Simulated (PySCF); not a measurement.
Atomic calculation for At⁴⁷⁺

System: At⁴⁷⁺, configuration 1s2 2s2 2p6 3s2 3p6 3d10 4s2 4p6 4d2, multiplicity 3.
Method: unrestricted PBE, even-tempered 17s11p8d4f3g, non-relativistic, point nucleus (PySCF).

## The input
```python
from pyscf import gto, scf, dft, mp, cc
mol = gto.M(atom="At 0 0 0", charge=47, spin=2, symmetry="D2h",
            basis=gto.etbs([(0, 17, 5.9, 2.5), (1, 11, 7.6, 2.5), (2, 8, 7.6, 2.5), (3, 4, 31, 2.7), (4, 3, 47, 2.7)]))
mf = dft.UKS(mol, xc="PBE")
mf.irrep_nelec = {'Ag': (7, 6), 'B1g': (2, 1), 'B2g': (1, 1), 'B3g': (1, 1), 'B1u': (3, 3), 'B2u': (3, 3), 'B3u': (3, 3)}
mf.kernel()
```

The script is an equivalent of what the driver set up; the driver started from orbitals of its own, so the log can be shorter than this script's would be, and it computed the properties (radii, ⟨L²⟩, response) afterwards. It held the occupations shell by shell, which the script's counts by irreducible representation don't always enforce.

## Log (extracts)
```
damping factor = 0
level_shift factor = 0
DIIS = <class 'pyscf.scf.diis.CDIIS'>
diis_start_cycle = 1
diis_space = 10
diis_damp = 0
SCF conv_tol = 1e-09
SCF conv_tol_grad = None
number electrons alpha = 20  beta = 18
XC functionals = PBE
    J. P. Perdew, K. Burke, and M. Ernzerhof.,  Phys. Rev. Lett. 77, 3865 (1996)
    J. P. Perdew, K. Burke, and M. Ernzerhof.,  Phys. Rev. Lett. 78, 1396 (1997)
    J. P. Perdew, K. Burke, and M. Ernzerhof.,  Phys. Rev. Lett. 77, 3865 (1996)
    J. P. Perdew, K. Burke, and M. Ernzerhof.,  Phys. Rev. Lett. 78, 1396 (1997)
cycle= 1 E= -19734.6593450868  delta_E= -0.0197  |g|= 0.018  |ddm|= 0.0952
cycle= 2 E= -19734.65934812  delta_E= -3.03e-06  |g|= 0.00121  |ddm|= 0.00337
cycle= 3 E= -19734.6593481386  delta_E= -1.87e-08  |g|= 0.000239  |ddm|= 0.00023
cycle= 4 E= -19734.659348139  delta_E= -3.27e-10  |g|= 4.38e-06  |ddm|= 1.9e-05
converged SCF energy = -19734.659348139  <S^2> = 2.0000526  2S+1 = 3.0000351
```

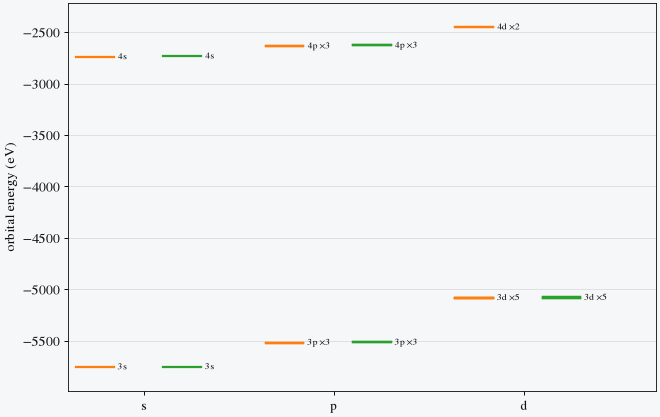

Figure 1. Orbital energies of the mean field, from the top down to −5755 eV, by angular momentum, α spin at the left of each column and β at the right; ×n counts the orbitals under one label. The highest filled orbital is 4d α at −2451 eV, the lowest empty one d α at −2449 eV.

## Key numbers

- outcome: converged
- total energy: −19734.6593 hartree
- kinetic energy: 19736.5902 hartree
- ⟨S²⟩: 2.000
- ⟨L²⟩: 12.00
- SCF iterations: 4
- hardware: 1 CPU thread, shared host
- CPU time: 4 s (integrals apart)

## Remarks

Relativity is left out, which matters for an atom this heavy.
